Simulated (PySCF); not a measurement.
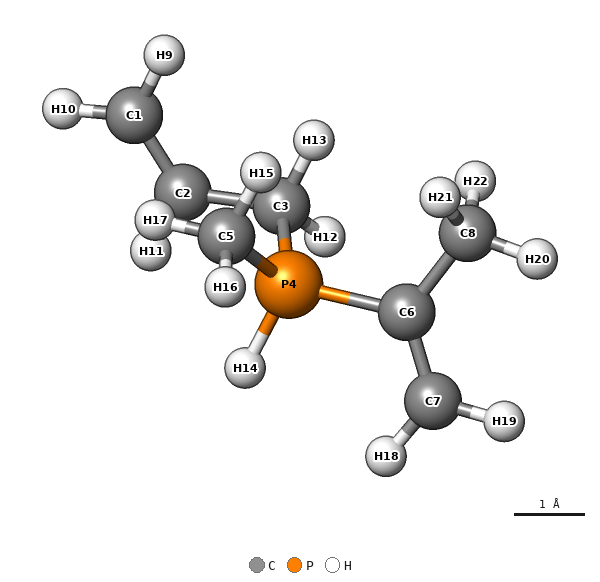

Fig. 1: The structure as given in the input (ball-and-stick view, seen at a tilt; atoms are numbered from 1 in the order of the input). Bond lengths as drawn: C–C 1.33 to 1.50 Å, C–H 1.09 to 1.10 Å, C–P 1.80 to 1.82 Å and H–P 1.41 Å.

## NMR shielding calculation of C7H14P (charge +1)

System: C7H14P, charge +1.
Method: GIAO PBE0/pcSseg-1 NMR shielding, non-relativistic, gas phase (PySCF 2.14.0).

The geometry comes from this level: PBE0-D3(BJ)/def2-SVP. It belongs to a series of runs on one base structure; here: C3H6OH replaced by isopropenyl. Figures and captions count atoms from 1; the log counts them from 0 in places.

### Input file
```
{"job": {"kind": "nmr", "xc": "PBE0", "basis": "pcSseg-1"}, "charge": 1, "multiplicity": 1}
C      3.388134    -0.246390     0.237944
C      2.400214    -0.731246    -0.516139
C      1.023020    -1.028300    -0.001981
P     -0.180759     0.209678    -0.579730
C      0.281552     1.836794     0.029326
C     -1.867879    -0.225023    -0.139043
C     -2.735430    -0.442873    -1.136802
C     -2.181340    -0.322598     1.324499
H      3.256444    -0.041684     1.305559
H      4.378648    -0.060388    -0.184279
H      2.578890    -0.943876    -1.576493
H      0.648021    -2.007500    -0.345143
H      0.983287    -1.020345     1.099961
H     -0.113258     0.237417    -1.988308
H      0.198287     1.854432     1.125952
H     -0.388432     2.594489    -0.401226
H      1.322322     2.047114    -0.257229
H     -2.458559    -0.362118    -2.191742
H     -3.773515    -0.714629    -0.919404
H     -3.241010    -0.573517     1.467309
H     -1.987714     0.625518     1.851295
H     -1.583320    -1.105519     1.818721
```

The first line tells a small driver script what to run in PySCF; the rest is the geometry in Å.

Launched with:
```bash
OMP_NUM_THREADS=1 python <driver script> task.json out
```

### The program's output
```
coarse grid: 17912 points
cycle   1  E = -615.6232664624  dE =  9.720e-01  |g| = 4.723e-01  |ddm| = 4.066e+00
cycle   2  E = -615.6026648312  dE =  2.060e-02  |g| = 5.534e-01  |ddm| = 1.146e+00
cycle   3  E = -615.6809803917  dE = -7.832e-02  |g| = 8.823e-02  |ddm| = 6.470e-01
cycle   4  E = -615.6825722564  dE = -1.592e-03  |g| = 4.362e-02  |ddm| = 1.032e-01
cycle   5  E = -615.6830569117  dE = -4.847e-04  |g| = 4.962e-03  |ddm| = 3.877e-02
cycle   6  E = -615.6830623320  dE = -5.420e-06  |g| = 1.669e-03  |ddm| = 7.191e-03
final grid: 165592 points
cycle   7  E = -615.7319958396  dE = -3.619e-05  |g| = 9.073e-03  |ddm| = 2.993e-02
cycle   8  E = -615.7319896574  dE =  6.182e-06  |g| = 1.042e-02  |ddm| = 1.590e-02
cycle   9  E = -615.7320168392  dE = -2.718e-05  |g| = 1.293e-03  |ddm| = 8.984e-03
cycle  10  E = -615.7320172563  dE = -4.171e-07  |g| = 2.516e-04  |ddm| = 1.246e-03
cycle  11  E = -615.7320172715  dE = -1.524e-08  |g| = 6.467e-05  |ddm| = 2.864e-04
cycle  12  E = -615.7320172726  dE = -1.066e-09  |g| = 1.967e-05  |ddm| = 1.044e-04
cycle  13  E = -615.7320172727  dE = -8.185e-11  |g| = 8.231e-06  |ddm| = 2.532e-05
```

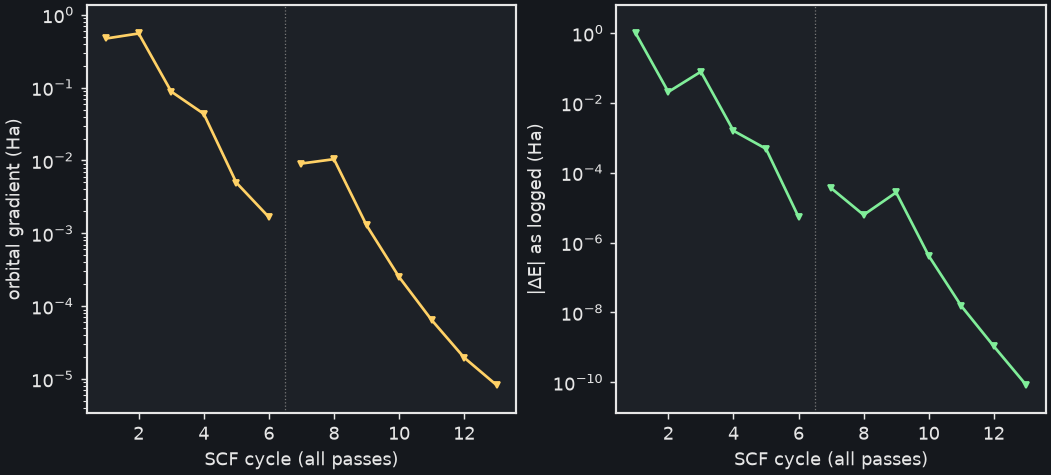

Fig. 2: Convergence of the self-consistent field: orbital gradient and size of the energy change against the SCF cycle. The dotted line marks the change from a coarse to the final integration grid. The first 6 cycles use a coarse grid, the final grid takes over at cycle 7, and the field converges after 13 cycles in all.

```
converged SCF energy = -615.7320172727

GIAO shielding tensors (ppm)
atom      isotropic    diamagn.    paramagn.     s11        s22        s33       span
  0 C       41.413     253.902    -212.490    -80.709     49.115    155.833    236.542
  1 C       57.471     258.866    -201.395    -59.069     73.279    158.202    217.270
  2 C      154.604     258.288    -103.684    136.608    155.476    171.728     35.120
  3 P      316.375     973.462    -657.086    285.842    306.332    356.951     71.108
  4 C      182.400     257.946     -75.546    175.656    182.732    188.812     13.157
  5 C       52.976     271.580    -218.604    -58.379     64.729    152.579    210.958
  6 C       32.620     251.374    -218.753    -84.203     37.729    144.335    228.538
  7 C      165.507     246.178     -80.671    151.021    159.665    185.835     34.813
  8 H       25.056      30.479      -5.423     20.503     24.703     29.962      9.459
  9 H       24.841      26.179      -1.339     21.781     24.033     28.708      6.927
 10 H       25.487      30.125      -4.638     22.425     26.049     27.988      5.563
 11 H       28.189      32.566      -4.377     23.488     27.211     33.867     10.379
 12 H       28.416      34.578      -6.163     24.118     28.505     32.625      8.507
 13 H       25.709      33.396      -7.687     22.374     23.551     31.202      8.828
 14 H       29.562      32.511      -2.950     25.187     27.445     36.053     10.867
 15 H       29.540      30.088      -0.548     24.716     26.394     37.512     12.796
 16 H       29.069      31.293      -2.224     23.310     27.824     36.074     12.764
 17 H       24.626      30.531      -5.905     20.292     23.639     29.946      9.654
 18 H       24.430      28.484      -4.053     21.113     23.305     28.873      7.760
 19 H       28.560      28.153       0.408     24.176     26.420     35.086     10.910
 20 H       29.245      29.488      -0.243     24.350     28.798     34.586     10.236
 21 H       29.270      29.932      -0.663     24.396     28.794     34.619     10.223
```

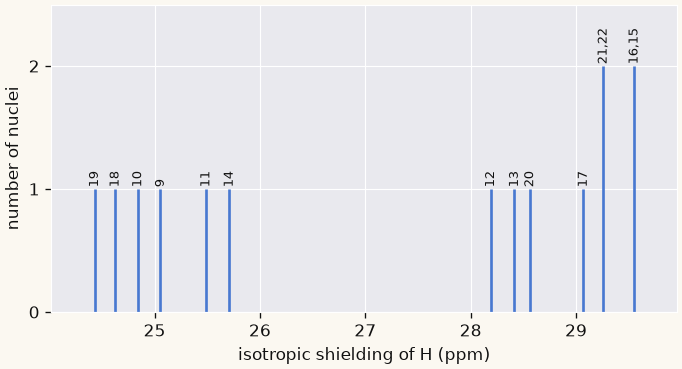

Fig. 3: Isotropic shieldings of the hydrogen nuclei in this fixed geometry, labelled by atom number; shielding grows to the right, so chemical shift grows to the left. The least shielded is H19 (24.4 ppm), the most shielded H15 (29.6 ppm).

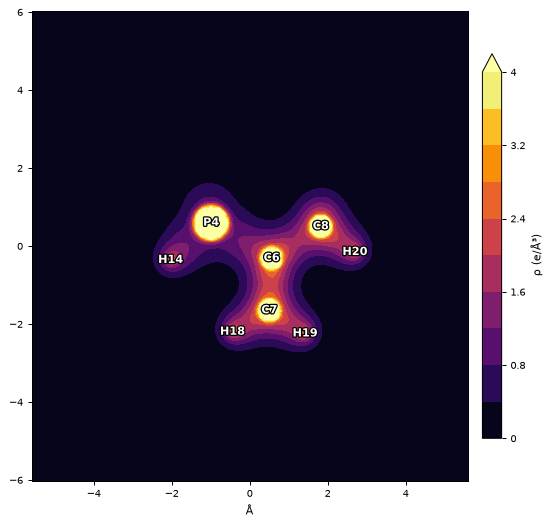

Fig. 4: Total electron density on the plane of atoms C6, C7 and H18. C–C (1.34 Å): ρ is about 2.2 e/Å³ halfway. C–P (1.80 Å): ρ is about 1.2 e/Å³ halfway. C–H (1.09 Å): ρ is about 2 e/Å³ halfway.

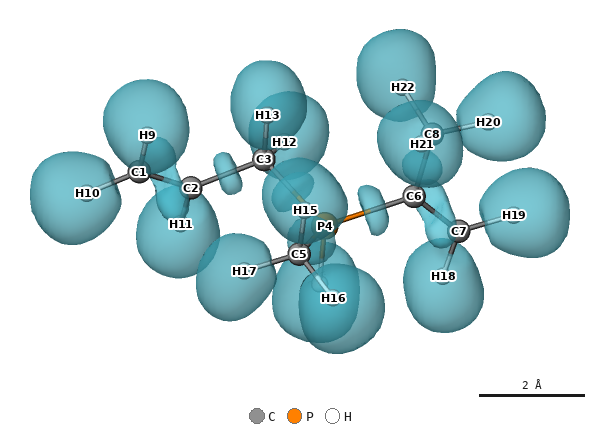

Fig. 5: Isosurface of the electron localisation function at 0.85 (cyan), seen from the side. Only the valence region is drawn (cores and ρ < 0.01 e/Å³ removed). Along the contacts the grid gives the following. C–C (1.33 Å): the ELF peaks at about 0.90 between the atoms (a multiple bond by its length, whose ELF region spreads away from the axis). C–P (1.80 Å): the ELF peaks at about 0.95 between the atoms, which marks a covalent bond.

### Results in brief

- outcome: converged
- total energy: −615.732017 hartree
- HOMO: −11.63 eV
- LUMO: −5.11 eV
- isotropic shielding, C: 32.6 to 182.4 ppm
- isotropic shielding, P: 316.4 ppm
- isotropic shielding, H: 24.4 to 29.6 ppm
- hardware: 1 CPU thread, shared host
- wall time: 26 s
- peak memory: 0.99 GiB

Hardware: one thread of AMD EPYC 9R45. The machine was shared with other jobs.
